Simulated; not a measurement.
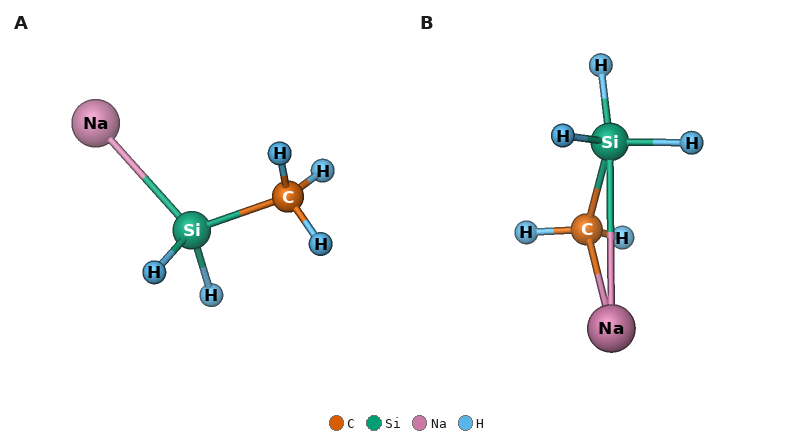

2 stationary structures of one formula. Geometries: PBE0-D4/def2-TZVP. Electronic energies: RHF-CCSD(T) (frozen core)/def2-TZVPP, without zero-point energy. No frequency run is at hand to confirm each as a minimum. Each is one conformer, not always the lowest.

> Rank them by energy, lowest first.

A is lowest (Cs); B lies 8.3 kcal/mol above it (Cs).

Two timed runs behind this (CCSD(T)/def2-TZVPP; inputs of 8 atoms) took 47 s of wall time each, on 2 threads of Arm Neoverse V1. The hosts were shared with other jobs. The program was a development build.
